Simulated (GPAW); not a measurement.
# Electron bands of CsH

A single layer of CsH with a hexagonal cell, flat; a = 4.908 Å in the plane. The plot shows bands computed with LDA in GPAW (a plane-wave cutoff of 600 eV). Dots are the computed points. Zero is the top of the valence band.

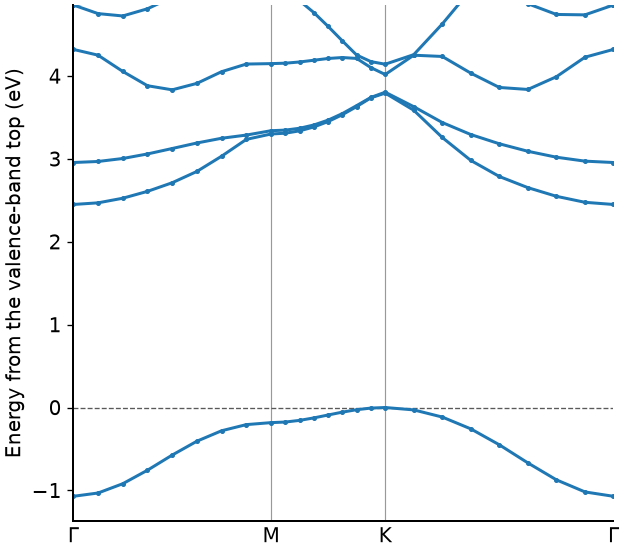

On the lines shown, the highest filled state is at K, the lowest empty one at Γ. The gap between them is 2.45 eV and indirect; the smallest vertical gap is 3.24 eV, between K and Γ (about 50 % of the way from K). The uppermost valence band stands alone and spans 1.1 eV. LDA as a rule gives too small a gap, so the measured one is probably larger. The run leaves out spin–orbit coupling, which splits some of these bands by up to a few tenths of an eV.

| point | highest filled (eV) | lowest empty (eV) | difference (eV) |
| --- | --- | --- | --- |
| Γ | −1.07 | 2.45 | 3.52 |
| M | −0.18 | 3.30 | 3.48 |
| K | 0.00 | 3.79 | 3.79 |

Measured cost of this study's runs, whether or not they are used above (GPAW, LDA, CsH, 2 atoms, cutoff 600 eV), all on 4 MPI ranks of Arm Neoverse V1, shared host:

| run | k-mesh | wall time |
| --- | --- | --- |
| SCF | 9×9×1 | 8.8 s |
| bands | – | 15 s |

Each time is that of one step. Some steps read the files of earlier runs, which need not all be listed here.
